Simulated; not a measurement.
## BNH3Cl2F: geometry relaxation

The run: geometry relaxation of BNH3Cl2F. Method and program: RKS PBE/def2-SVP.

The input holds or restrains some coordinates. It belongs to a series of runs on one base structure; here: pulled along the bonds that form and break, towards end B. Figures and captions count atoms from 1; the log counts them from 0 in places.

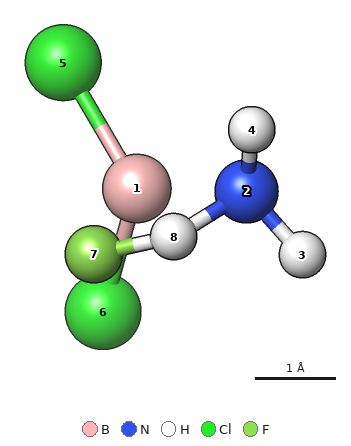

The input geometry (ball-and-stick view, seen at a tilt; atoms are numbered from 1 in the order of the input). Bond lengths as drawn: B–Cl 1.86 Å, F–H 1.11 Å and H–N 1.06 to 1.15 Å.

**The input**
```yaml
crystal:
  periodic: [false, false, false]
  atoms:
    - { symbol: B, position_ang: [0.0, 0.0, 0.0] }
    - { symbol: "N", position_ang: [0.0, 0.0, 1.9] }
    - { symbol: H, position_ang: [-0.877, -0.2713, 2.43] }
    - { symbol: H, position_ang: [0.877, 0.2713, 2.43] }
    - { symbol: Cl, position_ang: [1.6108, 0.0, -0.93] }
    - { symbol: Cl, position_ang: [-1.6108, 0.0, -0.93] }
    - { symbol: F, position_ang: [-0.4713, 1.4633, 0.5108] }
    - { symbol: H, position_ang: [-0.3323, 1.0318, 1.5229] }
basis:
  gaussian: { orbitals: def2-SVP }
hamiltonian:
  xc: pbe
relax:
  f_tol: 0.15
  max_steps: 25
  restrain:
    - { distance: [0, 6], at: 1.32, k: 30.0 }
    - { distance: [7, 1], at: 1.06, k: 30.0 }
    - { distance: [0, 1], at: 2.75, k: 30.0 }
    - { distance: [7, 6], at: 2.12, k: 30.0 }
```

Run on 2 threads of Arm Neoverse V1, 24 GiB of memory available, shared host.

Launched with:
```bash
dft run input.yaml --threads 2 --pin off --max-ram 3072MiB --backend cpu --events-out ev --progress --plain --runs-dir out
```

**The program's output**
```
The last accepted step is kept in [file] (removed where the run ends without a failure and the disk answers)
Engine: dft, aarch64-unknown-linux-gnu
Functional definition: PBE
  parameter kappa = 0.804
  parameter beta = 0.06672455060314922
  exchange = pbe_x(kappa = kappa, mu = beta*pi^2/3)
  correlation = pbe_c(beta = beta)
1038 factors; their error is unknown
mean field evaluation 1: about -29944.5259 eV, gradient 5.8e1 eV
mean field evaluation 2: about -29920.6125 eV, gradient 1.1e2 eV
mean field evaluation 4: about -29950.9183 eV, gradient 6.1e0 eV
mean field evaluation 8: about -29950.9958 eV, gradient 2.1e-1 eV
mean field evaluation 16: about -29950.9370 eV, gradient 2.9e-4 eV
mean field -29950.93703187 eV, -1100.6766344471 hartree, gradient 1.6e-5 eV, S^2 0.000000; 0 other end points of the search recorded, 0 dependent functions left out
the calculation of the forces begins
reference -29950.93706180 eV, -1100.6766355470 hartree; 29, 29 occupied and 64, 64 virtual orbitals, 1038 factors
relax step   1: F+E_penalty+E_count = -29950.93703187 eV  Δ(F+E_penalty+E_count) = +0.000e0 eV  max|allowed force component| = 3.816e0 eV/Å  E_restraint = 27.63469001 eV  max|allowed force component, restraints' pulls added| = 3.422e1 eV/Å  Δτ_max = 0.0000 Å  (29 SCF iters, accepted)
  distance B 0 - F 6 = 1.6200 Å
  distance H 7 - N 1 = 1.1477 Å
  distance B 0 - N 1 = 1.9000 Å
  distance H 7 - F 6 = 1.1090 Å
these checks for a lower state are left out or cut short: starts, cluster_reference, orbital_swaps, neighbouring_geometries, increment
1038 factors; their error is unknown
mean field -29951.89774751 eV, -1100.7119400954 hartree, gradient 7.5e-6 eV, S^2 0.000000; 0 other end points of the search recorded, 0 dependent functions left out
the calculation of the forces begins
reference -29951.89777717 eV, -1100.7119411855 hartree; 29, 29 occupied and 64, 64 virtual orbitals, 1038 factors
relax step   2: F+E_penalty+E_count = -29951.89774751 eV  Δ(F+E_penalty+E_count) = -9.607e-1 eV  max|allowed force component| = 3.548e0 eV/Å  E_restraint = 11.79961153 eV  max|allowed force component, restraints' pulls added| = 2.155e1 eV/Å  Δτ_max = 0.1980 Å  (34 SCF iters, accepted)
  distance B 0 - F 6 = 1.5299 Å
  distance H 7 - N 1 = 1.1033 Å
  distance B 0 - N 1 = 2.2170 Å
  distance H 7 - F 6 = 1.4443 Å
these checks for a lower state are left out or cut short: starts, cluster_reference, orbital_swaps, neighbouring_geometries, increment
1038 factors; their error is unknown
mean field evaluation 32: about -29952.4413 eV, gradient 4.0e-5 eV
mean field -29952.44132080 eV, -1100.7319160455 hartree, gradient 2.4e-5 eV, S^2 0.000000; 0 other end points of the search recorded, 0 dependent functions left out
the calculation of the forces begins
reference -29952.44135040 eV, -1100.7319171332 hartree; 29, 29 occupied and 64, 64 virtual orbitals, 1038 factors
relax step   3: F+E_penalty+E_count = -29952.44132080 eV  Δ(F+E_penalty+E_count) = -5.436e-1 eV  max|allowed force component| = 3.386e0 eV/Å  E_restraint = 2.84090834 eV  max|allowed force component, restraints' pulls added| = 9.574e0 eV/Å  Δτ_max = 0.1950 Å  (32 SCF iters, accepted)
  distance B 0 - F 6 = 1.4025 Å
  distance H 7 - N 1 = 1.0193 Å
  distance B 0 - N 1 = 2.4755 Å
  distance H 7 - F 6 = 1.7950 Å
these checks for a lower state are left out or cut short: starts, cluster_reference, orbital_swaps, neighbouring_geometries, increment
1038 factors; their error is unknown
mean field -29953.13021419 eV, -1100.7572324105 hartree, gradient 2.2e-5 eV, S^2 0.000000; 0 other end points of the search recorded, 0 dependent functions left out
the calculation of the forces begins
reference -29953.13024510 eV, -1100.7572335467 hartree; 29, 29 occupied and 64, 64 virtual orbitals, 1038 factors
relax step   4: F+E_penalty+E_count = -29953.13021419 eV  Δ(F+E_penalty+E_count) = -6.889e-1 eV  max|allowed force component| = 2.523e0 eV/Å  E_restraint = 0.16005608 eV  max|allowed force component, restraints' pulls added| = 2.188e0 eV/Å  Δτ_max = 0.1948 Å  (32 SCF iters, accepted)
  distance B 0 - F 6 = 1.3210 Å
  distance H 7 - N 1 = 1.0241 Å
  distance B 0 - N 1 = 2.6811 Å
  distance H 7 - F 6 = 2.0519 Å
these checks for a lower state are left out or cut short: starts, cluster_reference, orbital_swaps, neighbouring_geometries, increment
1038 factors; their error is unknown
mean field -29953.67163889 eV, -1100.7771294014 hartree, gradient 2.4e-5 eV, S^2 0.000000; 0 other end points of the search recorded, 0 dependent functions left out
the calculation of the forces begins
reference -29953.67167102 eV, -1100.7771305819 hartree; 29, 29 occupied and 64, 64 virtual orbitals, 1038 factors
relax step   5: F+E_penalty+E_count = -29953.67163889 eV  Δ(F+E_penalty+E_count) = -5.414e-1 eV  max|allowed force component| = 1.959e0 eV/Å  E_restraint = 0.03131817 eV  max|allowed force component, restraints' pulls added| = 2.129e0 eV/Å  Δτ_max = 0.1941 Å  (32 SCF iters, accepted)
  distance B 0 - F 6 = 1.3573 Å
  distance H 7 - N 1 = 1.0588 Å
  distance B 0 - N 1 = 2.7599 Å
  distance H 7 - F 6 = 2.1445 Å
these checks for a lower state are left out or cut short: starts, cluster_reference, orbital_swaps, neighbouring_geometries, increment
1038 factors; their error is unknown
mean field -29953.92039837 eV, -1100.7862711437 hartree, gradient 2.3e-5 eV, S^2 0.000000; 0 other end points of the search recorded, 0 dependent functions left out
the calculation of the forces begins
reference -29953.92043039 eV, -1100.7862723205 hartree; 29, 29 occupied and 64, 64 virtual orbitals, 1038 factors
relax step   6: F+E_penalty+E_count = -29953.92039837 eV  Δ(F+E_penalty+E_count) = -2.488e-1 eV  max|allowed force component| = 8.552e-1 eV/Å  E_restraint = 0.01045898 eV  max|allowed force component, restraints' pulls added| = 4.386e-1 eV/Å  Δτ_max = 0.2000 Å  (33 SCF iters, accepted)
  distance B 0 - F 6 = 1.3246 Å
  distance H 7 - N 1 = 1.0394 Å
  distance B 0 - N 1 = 2.7383 Å
  distance H 7 - F 6 = 2.1306 Å
these checks for a lower state are left out or cut short: starts, cluster_reference, orbital_swaps, neighbouring_geometries, increment
1038 factors; their error is unknown
mean field evaluation 64: about -29953.9560 eV, gradient 7.9e-4 eV
mean field -29953.95595652 eV, -1100.7875778816 hartree, gradient 6.2e-6 eV, S^2 0.000000; 0 other end points of the search recorded, 0 dependent functions left out
the calculation of the forces begins
reference -29953.95598874 eV, -1100.7875790655 hartree; 29, 29 occupied and 64, 64 virtual orbitals, 1038 factors
relax step   7: F+E_penalty+E_count = -29953.95595652 eV  Δ(F+E_penalty+E_count) = -3.556e-2 eV  max|allowed force component| = 5.554e-1 eV/Å  E_restraint = 0.01235183 eV  max|allowed force component, restraints' pulls added| = 2.524e-1 eV/Å  Δτ_max = 0.1023 Å  (28 SCF iters, accepted)
  distance B 0 - F 6 = 1.3301 Å
  distance H 7 - N 1 = 1.0387 Å
  distance B 0 - N 1 = 2.7362 Å
  distance H 7 - F 6 = 2.1288 Å
these checks for a lower state are left out or cut short: starts, cluster_reference, orbital_swaps, neighbouring_geometries, increment
1038 factors; their error is unknown
mean field -29953.95401048 eV, -1100.7875063660 hartree, gradient 2.4e-5 eV, S^2 0.000000; 0 other end points of the search recorded, 0 dependent functions left out
the calculation of the forces begins
reference -29953.95404288 eV, -1100.7875075565 hartree; 29, 29 occupied and 64, 64 virtual orbitals, 1038 factors
relax step   8: F+E_penalty+E_count = -29953.95401048 eV  Δ(F+E_penalty+E_count) = +1.946e-3 eV  max|allowed force component| = 6.842e-1 eV/Å  E_restraint = 0.01115273 eV  max|allowed force component, restraints' pulls added| = 3.930e-1 eV/Å  Δτ_max = 0.0846 Å  (28 SCF iters, rejected (line search))
  distance B 0 - F 6 = 1.3345 Å
  distance H 7 - N 1 = 1.0446 Å
  distance B 0 - N 1 = 2.7413 Å
  distance H 7 - F 6 = 2.1348 Å
these checks for a lower state are left out or cut short: starts, cluster_reference, orbital_swaps, neighbouring_geometries, increment
1038 factors; their error is unknown
mean field -29953.95881562 eV, -1100.7876829514 hartree, gradient 2.4e-5 eV, S^2 0.000000; 0 other end points of the search recorded, 0 dependent functions left out
the calculation of the forces begins
reference -29953.95884788 eV, -1100.7876841369 hartree; 29, 29 occupied and 64, 64 virtual orbitals, 1038 factors
relax step   9: F+E_penalty+E_count = -29953.95881562 eV  Δ(F+E_penalty+E_count) = -2.859e-3 eV  max|allowed force component| = 5.426e-1 eV/Å  E_restraint = 0.01051184 eV  max|allowed force component, restraints' pulls added| = 9.528e-2 eV/Å  Δτ_max = 0.0422 Å  (26 SCF iters, accepted)
  distance B 0 - F 6 = 1.3296 Å
  distance H 7 - N 1 = 1.0411 Å
  distance B 0 - N 1 = 2.7368 Å
  distance H 7 - F 6 = 2.1287 Å
1038 factors; their error is unknown
mean field evaluation 96: about -29953.9588 eV, gradient 1.4e-3 eV
```

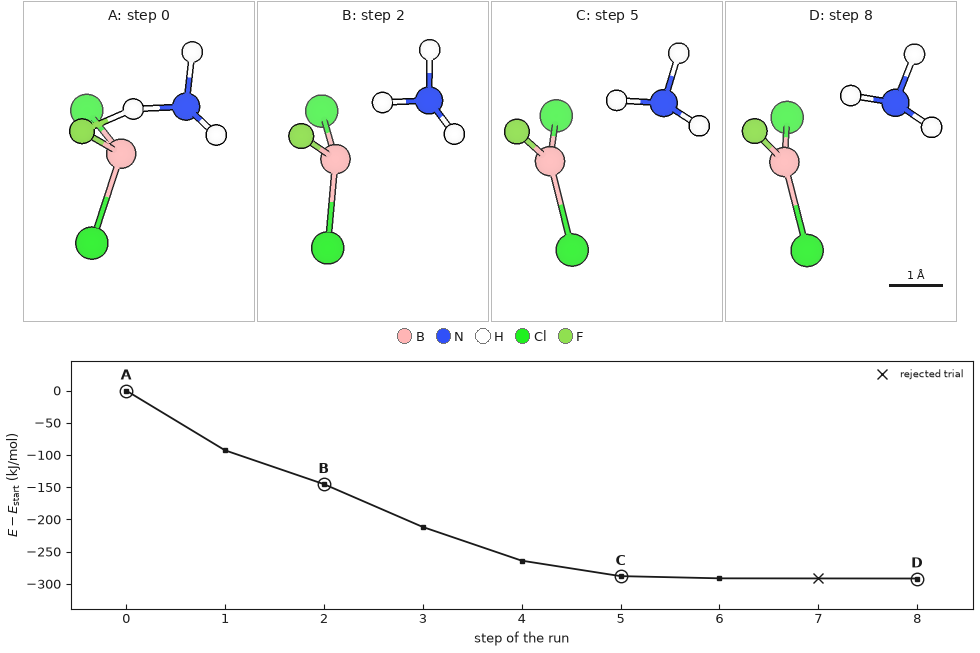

Frames of the restrained relaxation (ball-and-stick view, seen at a tilt) above the curves, on which the letters mark them (the first geometry is step 0 here and step 1 in the log).

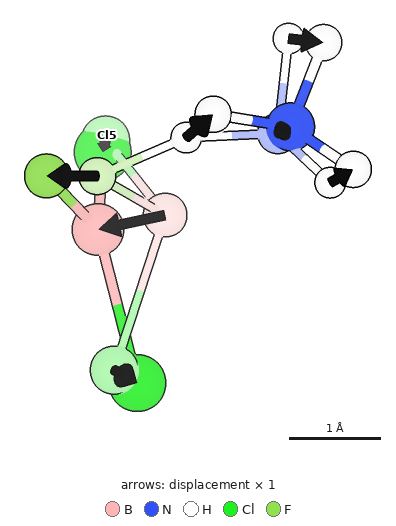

Start (faint) and end (solid) with the displacements as black arrows, at true length (ball-and-stick view, seen at a tilt). The two geometries are laid on each other by the best rigid fit. Over 8 geometry steps the energy falls by 291.6 kJ/mol. The largest force component goes from 3.8 to 0.54 eV/Å. The line search rejected the trial step at point 7 (counted from 0) and went back. The atom that moves furthest after the best rigid fit is B1 (0.76 Å). Largest moves by element: B 0.76 Å, F 0.64 Å, H 0.46 Å, Cl 0.41 Å, N 0.25 Å. Among the contacts that change: F7–H8 1.109 → 2.129 Å, B1–F7 1.620 → 1.330 Å, N2–H8 1.148 → 1.041 Å, B1–Cl5 1.860 → 1.761 Å. Among the angles that change: Cl6–B1–F7 84.6° → 118.8°, H3–N2–H4 120.0° → 107.8°, H3–N2–H8 98.9° → 107.6°. (Atoms are counted from 1 in the order of the input.)

```
mean field -29953.95881562 eV, -1100.7876829514 hartree, gradient 2.3e-5 eV, S^2 0.000000; 1 other end points of the search recorded, 0 dependent functions left out
the calculation of the forces begins
reference -29953.95884788 eV, -1100.7876841369 hartree; 29, 29 occupied and 64, 64 virtual orbitals, 1038 factors
Total energy: -29953.95884788 eV, -1100.7876841369 hartree
Atom 0 at    -0.119642     0.512434    -0.551298 Å, force     0.063323    -0.337466     0.243528 eV/Å
Atom 1 at    -0.063574     0.024446     2.141021 Å, force    -0.071726     0.524931    -0.478763 eV/Å
Atom 2 at    -0.819513    -0.359378     2.719816 Å, force    -0.007540     0.014358     0.021754 eV/Å
Atom 3 at     0.804296    -0.019906     2.689341 Å, force    -0.029729     0.005417     0.007958 eV/Å
Atom 4 at     1.491513    -0.028873    -1.012233 Å, force    -0.018877    -0.002566    -0.021497 eV/Å
Atom 5 at    -1.561524    -0.393327    -0.998205 Å, force     0.003744    -0.009937    -0.025642 eV/Å
Atom 6 at    -0.262788     1.728414    -0.033015 Å, force    -0.040342     0.347833    -0.122143 eV/Å
Atom 7 at    -0.272367     1.031290     1.978273 Å, force     0.101148    -0.542569     0.374805 eV/Å
Dipole moment:    -0.014475     0.061587     0.514808 e Å
```

**Trajectory as extended XYZ (Å, eV, eV/Å), 9 frames, from step=1 to step=9**
```
8
Properties=species:S:1:pos:R:3:forces:R:3 step=1 energy=-29950.93703
B     0.0000    0.0000    0.0000   -1.0448   2.8551   0.9042
N     0.0000    0.0000    1.9000    0.2137  -1.2913   0.5317
H    -0.8770   -0.2713    2.4300    1.5629  -0.4504  -0.2568
H     0.8770    0.2713    2.4300   -1.0202  -1.2854  -0.2960
Cl    1.6108    0.0000   -0.9300   -1.4978  -0.3772   1.2843
Cl   -1.6108    0.0000   -0.9300    0.5251  -2.3720  -0.3059
F    -0.4713    1.4633    0.5108    0.8791   3.8158  -3.7008
H    -0.3323    1.0318    1.5229    0.3820  -0.8947   1.8393
8
Properties=species:S:1:pos:R:3:forces:R:3 step=2 energy=-29951.89775
B    -0.0316    0.1149   -0.1581   -1.2356   3.5478   0.6043
N     0.0012   -0.0098    2.0551   -0.7795   2.0446  -3.2680
H    -0.8784   -0.2913    2.4731    0.3285  -0.8317   1.2038
H     0.8886    0.2537    2.4722    0.1336  -0.8801   1.1216
Cl    1.6097   -0.0057   -0.9290   -1.1923  -0.3654   0.8372
Cl   -1.6383   -0.0457   -0.9667    0.1146  -2.3944  -0.6025
F    -0.4444    1.5063    0.3259    2.0787   0.3554  -0.8120
H    -0.3103    0.9726    1.6613    0.5520  -1.4762   0.9156
8
Properties=species:S:1:pos:R:3:forces:R:3 step=3 energy=-29952.44132
B    -0.0617    0.2375   -0.3067   -0.7280   2.7303   0.3304
N    -0.0032   -0.0055    2.1562   -0.4182   1.3322  -3.3859
H    -0.8816   -0.3097    2.5061   -0.3253  -1.3466   1.8531
H     0.8992    0.2424    2.5017    0.8003  -0.8926   1.6898
Cl    1.5975   -0.0136   -0.9223   -0.7811  -0.4021   0.4194
Cl   -1.6516   -0.0908   -0.9847   -0.5941  -2.5051  -0.9426
F    -0.3981    1.5208    0.1483    2.0830   0.5765   0.3894
H    -0.3042    0.9139    1.8350   -0.0367   0.5074  -0.3536
8
Properties=species:S:1:pos:R:3:forces:R:3 step=4 energy=-29953.13021
B    -0.0887    0.3692   -0.4477   -0.3137   0.3152  -0.1332
N    -0.0106   -0.0003    2.2067   -0.6612   1.6614  -2.5230
H    -0.8808   -0.3726    2.5649    0.5755  -1.0231   1.3672
H     0.9236    0.1989    2.5495   -0.0364  -1.0457   1.2466
Cl    1.5764   -0.0385   -0.9157   -0.6010  -0.3394   0.0828
Cl   -1.6718   -0.1869   -1.0092    0.0884  -1.4116  -0.4079
F    -0.3179    1.5839    0.0182    0.8750   1.5755   0.6480
H    -0.3339    0.9414    1.9669    0.0733   0.2677  -0.2806
8
Properties=species:S:1:pos:R:3:forces:R:3 step=5 energy=-29953.67164
B    -0.0871    0.5166   -0.5639   -0.7525   0.0200   1.3728
N    -0.0501    0.0363    2.1536   -1.0530   1.9594  -1.5463
H    -0.8360   -0.4614    2.5858    0.8127  -0.2724   0.5653
H     0.8977    0.0978    2.5260   -0.2699  -0.5728   0.7068
Cl    1.5362   -0.1163   -0.8764   -0.5079   0.2088  -0.2413
Cl   -1.6331   -0.3494   -0.9104    0.9261   0.2934  -0.1839
F    -0.2425    1.7412    0.0004    0.3504  -0.4444  -0.9271
H    -0.3887    1.0303    2.0184    0.4942  -1.1920   0.2537
8
Properties=species:S:1:pos:R:3:forces:R:3 step=6 energy=-29953.92040
B    -0.1277    0.5401   -0.5277    0.0590  -0.6394  -0.1169
N    -0.0532   -0.0212    2.1513   -0.1714   0.6088  -0.8552
H    -0.8027   -0.3631    2.7568   -0.0475  -0.0438   0.1429
H     0.8252    0.0126    2.6747    0.0491  -0.0081   0.1341
Cl    1.4858   -0.0443   -0.9248   -0.0205   0.0145  -0.0180
Cl   -1.5727   -0.3629   -0.9857    0.0632   0.0272   0.0323
F    -0.2685    1.7812   -0.0869   -0.0508   0.4464   0.1480
H    -0.2898    0.9527    1.8759    0.1188  -0.4056   0.5329
8
Properties=species:S:1:pos:R:3:forces:R:3 step=7 energy=-29953.95596
B    -0.1170    0.5177   -0.5499    0.1116  -0.3263   0.2736
N    -0.0527    0.0207    2.1400   -0.0891   0.4700  -0.5554
H    -0.8066   -0.3931    2.6979   -0.0366   0.0024   0.0606
H     0.8027    0.0182    2.7069    0.0016   0.0001   0.0356
Cl    1.4881   -0.0467   -1.0045   -0.0428   0.0012  -0.0456
Cl   -1.5730   -0.3750   -0.9727   -0.0071  -0.0296  -0.0477
F    -0.2450    1.7403   -0.0420   -0.0342   0.3310  -0.1133
H    -0.3001    1.0129    1.9580    0.0967  -0.4488   0.3921
8
Properties=species:S:1:pos:R:3:forces:R:3 step=8 energy=-29953.95401 accepted=F
B    -0.1060    0.4929   -0.5456    0.0049  -0.0778   0.1168
N    -0.0647    0.0370    2.1572   -0.1188   0.5888  -0.4751
H    -0.8209   -0.3811    2.7149    0.0549   0.0588  -0.0169
H     0.7967    0.0045    2.7181   -0.0687   0.0051  -0.0083
Cl    1.4895   -0.0286   -1.0871   -0.0623  -0.0227   0.0912
Cl   -1.5636   -0.3864   -1.0095    0.0636  -0.0122   0.0702
F    -0.2369    1.7127   -0.0204   -0.0079   0.1443  -0.1512
H    -0.2977    1.0440    2.0061    0.1344  -0.6842   0.3732
8
Properties=species:S:1:pos:R:3:forces:R:3 step=9 energy=-29953.95882
B    -0.1196    0.5124   -0.5513    0.0633  -0.3375   0.2435
N    -0.0636    0.0244    2.1410   -0.0717   0.5249  -0.4788
H    -0.8195   -0.3594    2.7198   -0.0075   0.0144   0.0218
H     0.8043   -0.0199    2.6893   -0.0297   0.0054   0.0080
Cl    1.4915   -0.0289   -1.0122   -0.0189  -0.0026  -0.0215
Cl   -1.5615   -0.3933   -0.9982    0.0037  -0.0099  -0.0256
F    -0.2628    1.7284   -0.0330   -0.0403   0.3478  -0.1221
H    -0.2724    1.0313    1.9783    0.1011  -0.5426   0.3748
```

**Summary**

- outcome: converged under the restraints of the input
- total energy: −29953.9588 eV
- mean-field energy: −29953.9588 eV
- largest force (length of the vector) at the end, held atoms and coordinates included: 0.714 eV/Å
- wall time: 16 s (CPU time 31 s)
- peak memory: 0.14 GiB
